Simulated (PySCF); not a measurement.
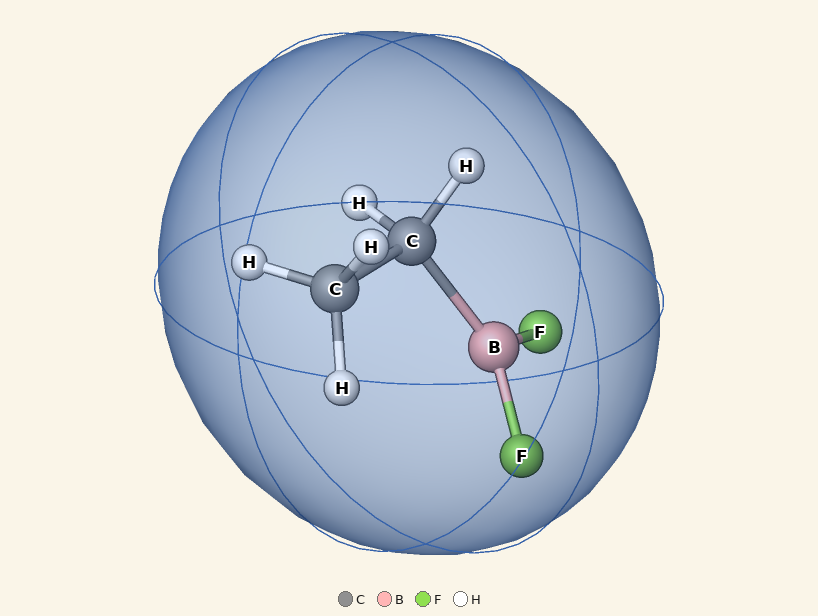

The ellipsoid shows the static dipole polarisability: its half-axes are proportional to the principal values. Geometry: a frame of a GFN2-xTB molecular-dynamics simulation, not a minimum. Level of theory: PBE0/def2-SVPD (PySCF 2.14.0).

Give the principal values, the mean and the anisotropy.

Principal values 34.2, 40.9, 44.3 bohr³; mean 39.8 bohr³ (5.90 Å³); anisotropy 8.9 bohr³, so the longest axis is 1.30 times the shortest.

The TDDFT PBE0/def2-SVPD run behind this (10 atoms in its input) took 15 s of wall time on one thread of Arm Neoverse N1, with a peak memory of 0.6 GiB. The host was shared, so the time is rough.
